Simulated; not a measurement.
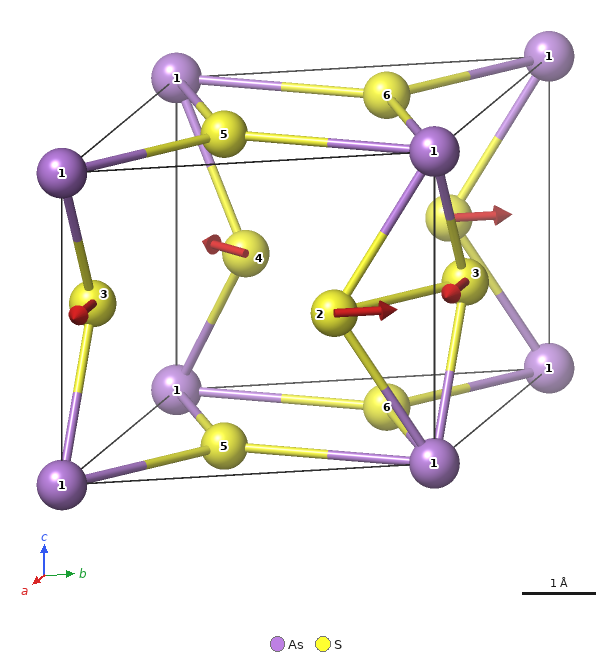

This is a relaxation of a crystal of AsS$_{5}$ (a generated structure, set up in P-62m) (coarse preliminary run). The starting structure is drawn; red arrows show the displacements (the part carried along by the change of the cell is left out), 30 times their true length.

Style: ball-and-stick. Shown: the cell of the calculation, slightly off an axis.

The calculation used an electronic-structure code, DFT PBE, scalar-relativistic, plane waves, PAW.

Input file:
```yaml
crystal:
  lattice:
    - [5.2876301865, 0.0, 0.0]
    - [-2.6438150932, 4.5792220673, 0.0]
    - [0.0, 0.0, 4.4769374266]
  atoms:
    - { symbol: As, position: [0.0, 0.0, 0.0] }
    - { symbol: S, position: [0.0, 0.7313185078, 0.5] }
    - { symbol: S, position: [0.7313185078, 0.0, 0.5] }
    - { symbol: S, position: [0.2686814922, 0.2686814922, 0.5] }
    - { symbol: S, position: [0.6666666667, 0.3333333333, 0.0] }
    - { symbol: S, position: [0.3333333333, 0.6666666667, 0.0] }
basis:
  ecutwfc: 420
kpoints:
  mp_grid: { grid: [6, 6, 4] }
hamiltonian:
  xc: pbe
scf:
  occupations: { method: gaussian, width: 0.1 }
  lower_state_search: "off"
output:
  forces: true
  stress: true
  eigenvalues: true
relax:
  adjacent_minimum: "off"
  f_tol: 0.04
  max_steps: 70
  cell: { stress_tol: 0.4 }
```

Command:
```bash
dft run input.yaml --threads 1 --pin off --max-ram 2560MiB --backend cpu --events-out ev --progress --plain --runs-dir out
```

Q: Describe the change and its energy.

A: The energy falls by 233 meV per atom in 14 accepted moves (16 points after the start). Largest force component: 0.072 eV/Å at the start, 0.0075 eV/Å at the end. Pressure: −0.72 GPa at the start and −0.02 GPa at the end. At 2 points the geometry stayed and the basis and grid were re-selected for the new cell (energy shift of 28.2 meV per atom at most each time). The largest moves relative to the cell, 0.030 Å, are those of S2, S3 and S4. S3 goes along +a. As stays in place. The drawn cell changes as follows: a = b 5.288 → 4.661 Å (−11.9 %), c 4.477 → 7.099 Å (+58.6 %); the volume changes by +23.2 %. Some distances before and after: As1–S2 2.651 → 3.754 Å, As1–S5 3.053 → 2.691 Å, S5–S6 3.053 → 2.691 Å, S2–S3 2.461 → 2.117 Å. Near contacts open: As1–S2 (2.65 → 3.75 Å), As1–S3 (2.65 → 3.75 Å), As1–S4 (2.65 → 3.75 Å). The space group stays P-62m (No. 189).

Run time: the PBE cell relaxation behind this (6 atoms in its input) took 1.7 min of wall time on one thread of Intel Xeon at 2.7 GHz, with a peak memory of 0.4 GiB. The host was shared with other jobs. The program was a development build.
